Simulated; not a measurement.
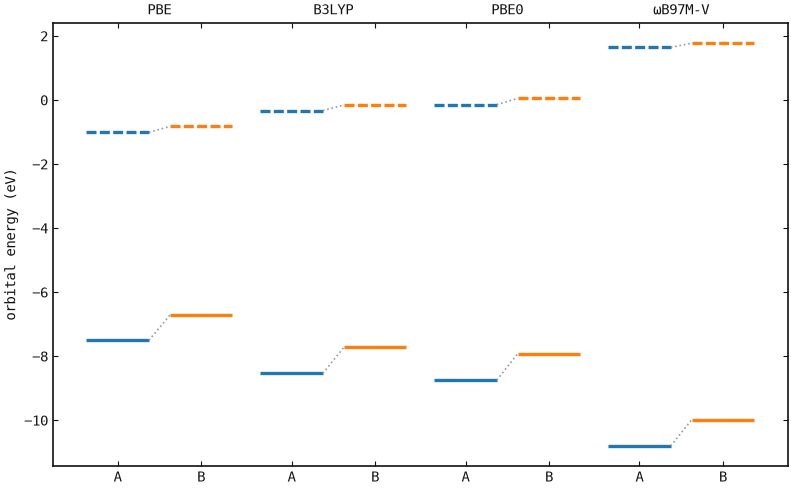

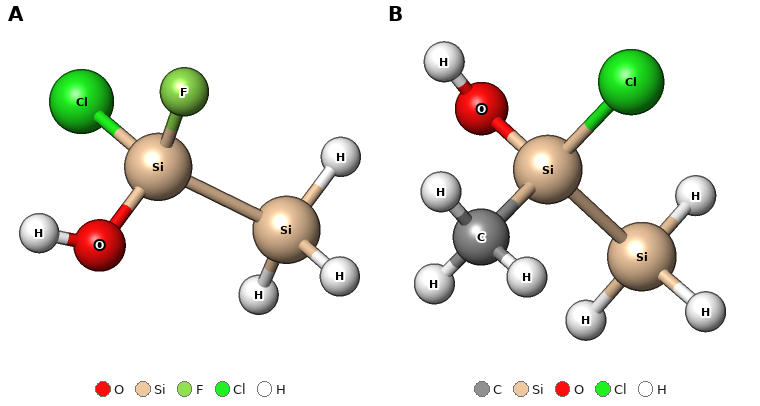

One change: A, Si₂H₄OClF (SMILES O[Si@@](F)([SiH3])Cl), becomes B, CH₇ClOSi₂ (SMILES C[Si@](O)([SiH3])Cl). F on Si is replaced by CH₃. HOMO (solid) and LUMO (dashed) computed in def2-TZVPP at PBE0-D4/def2-TZVP geometries, both minima by their frequencies, gas phase. Empty levels above zero depend strongly on the basis.

### What does the change do to HOMO and LUMO?

PBE: the HOMO rises by 0.78 eV, the LUMO rises by 0.19 eV, and the separation goes from 6.49 to 5.90 eV. B3LYP: the HOMO rises by 0.81 eV, the LUMO rises by 0.17 eV, and the separation goes from 8.20 to 7.57 eV. PBE0: the HOMO rises by 0.82 eV, the LUMO rises by 0.20 eV, and the separation goes from 8.60 to 7.97 eV. ωB97M-V: the HOMO rises by 0.82 eV, the LUMO rises by 0.13 eV, and the separation goes from 12.45 to 11.76 eV.

### Do the functionals agree on the effect?

They agree on the direction for both levels; the HOMO shift lies between 0.78 and 0.82 eV and the LUMO shift between 0.13 and 0.20 eV, while the separations themselves differ by up to 6.0 eV between functionals.
